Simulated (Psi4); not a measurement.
**SnH4 (SMILES [H][Sn]([H])([H])[H]) at PBE/def2-TZVP (core potential, sweep point 3)**

Aim: the vertical ionisation energy of SnH4 at PBE/def2-TZVP (core potential, sweep point 3), from 2 runs. 

The results are computed with Psi4 1.11.

10 further runs of the same task are left out: 3 that didn't finish, 7 set aside as unsound or not needed.

## (1) The molecule

SnH4 has 5 atoms, charge 0, and is taken as a singlet. SMILES: `[H][Sn]([H])([H])[H]`. The shape comes from GFN2-xTB, which is rough for such elements, and wasn't checked as a minimum.

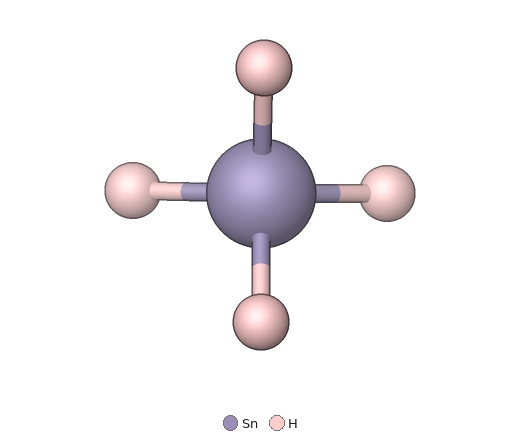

Viewed from a chosen angle; tin purple, hydrogen pink.

## (2) The energy at PBE/def2-TZVP (core potential, sweep point 3)

input.inp

```
memory 1600 MB

molecule {
  Sn    -0.000990    -0.000230    -0.000480
  H      0.011990    -0.018470     1.638220
  H      1.540690     0.010760    -0.554870
  H     -0.779740     1.342080    -0.527140
  H     -0.771950    -1.334140    -0.555740
  units angstrom
  symmetry c1
}

set basis def2-TZVP
set puream true
set scf_type pk
set dft_radial_points 35
set dft_spherical_points 110

result, w = energy('pbe', return_wfn=True)
```

The run is started by

```sh
$ psi4 -n 1 input.inp input.out
```

input.out:

```text
[...]
    !!!  WARNING: ECP capability is in beta. Please check occupations closely.  !!!
[...]
  Running in c1 symmetry.
[...]
  Nuclear repulsion =   29.608922089692939
[...]
  Multiplicity = 1
[...]
  Nalpha       = 13
  Nbeta        = 13
[...]
    Number of basis functions: 74
[...]
 WARNING: Atomic UHF is not converging! Try casting from a smaller basis or call Rob at CCMST.
   -------------------------
[...]
   @RKS iter   1:  -216.41846927964639   -9.54373e-01   9.09718e-03 DIIS/ADIIS
[...]
   @RKS iter   8:  -216.64137332248274   -5.41698e-09   8.11081e-08 DIIS
[...]
    Orbital Energies [Eh]
    ---------------------
    Doubly Occupied:
       1A     -4.886268     2A     -3.266259     3A     -3.266252
       4A     -3.266247     5A     -0.933966     6A     -0.933956
       7A     -0.933934     8A     -0.927793     9A     -0.927786
      10A     -0.485540    11A     -0.294361    12A     -0.294274
      13A     -0.294055
[...]
  @RKS Final Energy:  -216.64137332248274
   => Energetics <=
    Nuclear Repulsion Energy =             29.6089220896929390
    One-Electron Energy =                -437.4734015819768729
    Two-Electron Energy =                 210.7173931421106374
    DFT Exchange-Correlation Energy =     -19.4942869723094603
    Empirical Dispersion Energy =           0.0000000000000000
    VV10 Nonlocal Energy =                  0.0000000000000000
    Total Energy =                       -216.6413733224827354
[...]
 Multipole Moments:
 ------------------------------------------------------------------------------------
     Multipole            Electronic (a.u.)      Nuclear  (a.u.)        Total (a.u.)
 ------------------------------------------------------------------------------------
 L = 1.  Multiply by 2.5417464519 to convert [e a0] to [Debye]
 Dipole X            :         -0.0093073            0.0073764           -0.0019309
 Dipole Y            :         -0.0023134            0.0017137           -0.0005997
 Dipole Z            :         -0.0047004            0.0035615           -0.0011389
 Magnitude           :                                                    0.0023206
[...]
```

Wall time 7.5 s (1 thread of Intel Xeon at 2.50GHz (Skylake/Cascade Lake), shared host); peak memory 0.29 GiB.

## (3) The doublet cation, same level

calc.dat

```
memory 1600 mb

molecule molecule1 {
  1 2
  Sn    -0.000990    -0.000230    -0.000480
  H      0.011990    -0.018470     1.638220
  H      1.540690     0.010760    -0.554870
  H     -0.779740     1.342080    -0.527140
  H     -0.771950    -1.334140    -0.555740
  symmetry c1
}

set reference uks
set puream true
set scf_type pk
set dft_radial_points 35
set dft_spherical_points 110
set maxiter 150

energy("pbe/def2-TZVP")
print_variables()
```

The run is started by

```sh
$ psi4 calc.dat calc.out -n 1
```

calc.out:

```text
[...]
    !!!  WARNING: ECP capability is in beta. Please check occupations closely.  !!!
[...]
  Running in c1 symmetry.
[...]
  Nuclear repulsion =   29.608922089692939
[...]
  Multiplicity = 2
[...]
  Nalpha       = 13
  Nbeta        = 12
[...]
    Number of basis functions: 74
[...]
 WARNING: Atomic UHF is not converging! Try casting from a smaller basis or call Rob at CCMST.
   -------------------------
[...]
   @UKS iter   1:  -216.08136701260258   -6.17271e-01   7.68907e-03 ADIIS/DIIS
[...]
   @UKS iter  47:  -216.22442205354017   -1.25119e-08   1.61684e-07 DIIS
[...]
   @S^2 Observed:                7.544385048E-01
[...]
    Orbital Energies [Eh]
    ---------------------
    Alpha Occupied:
       1A     -5.173546     2A     -3.558032     3A     -3.551213
       4A     -3.551209     5A     -1.223538     6A     -1.223532
       7A     -1.218738     8A     -1.217305     9A     -1.209991
      10A     -0.765568    11A     -0.574438    12A     -0.567101
      13A     -0.566858
    Alpha Virtual:
      14A     -0.231318    15A     -0.223502    16A     -0.221808
      17A     -0.221510    18A     -0.105735    19A     -0.100682
      20A     -0.095438    21A     -0.095095    22A     -0.095018
      23A     -0.053522    24A      0.084628    25A      0.084726
[...]
  @UKS Final Energy:  -216.22442205354017
   => Energetics <=
    Nuclear Repulsion Energy =             29.6089220896929390
    One-Electron Energy =                -430.1194406520119173
    Two-Electron Energy =                 203.4900257333504783
    DFT Exchange-Correlation Energy =     -19.2039292245716808
    Empirical Dispersion Energy =           0.0000000000000000
    VV10 Nonlocal Energy =                  0.0000000000000000
    Total Energy =                       -216.2244220535401666
[...]
 Multipole Moments:
 ------------------------------------------------------------------------------------
     Multipole            Electronic (a.u.)      Nuclear  (a.u.)        Total (a.u.)
 ------------------------------------------------------------------------------------
 L = 1.  Multiply by 2.5417464519 to convert [e a0] to [Debye]
 Dipole X            :         -0.0074930            0.0073764           -0.0001166
 Dipole Y            :          0.0000023            0.0017137            0.0017160
 Dipole Z            :         -0.0044053            0.0035615           -0.0008438
 Magnitude           :                                                    0.0019158
[...]
```

Run time: 15 s. Hardware: 1 thread of Intel Xeon at 2.50GHz (Skylake/Cascade Lake), shared host; peak memory 0.29 GiB.

## (4) Results

Level: PBE/def2-TZVP (core potential, sweep point 3).

| quantity | value |
| --- | --- |
| singlet SnH4: total energy | -216.64137 Eh |
| singlet SnH4: dipole moment | 0.01 D |
| singlet SnH4: HOMO energy | -8.00 eV |
| singlet SnH4: LUMO energy | 0.23 eV |
| singlet SnH4: HOMO–LUMO gap | 8.23 eV |
| doublet cation: total energy | -216.22442 Eh |
| doublet cation: HOMO energy (highest over α and β) | -14.78 eV |
| doublet cation: LUMO energy (lowest over α and β) | -14.73 eV |
| doublet cation: ⟨S²⟩ | 0.754 |
| vertical ionisation energy (to the doublet cation) | 11.346 eV |

**Reading.** The vertical ionisation energy comes to 11.35 eV (262 kcal/mol). −ε(HOMO) before ionisation, 8.00 eV, is 3.34 eV below this ionisation energy.
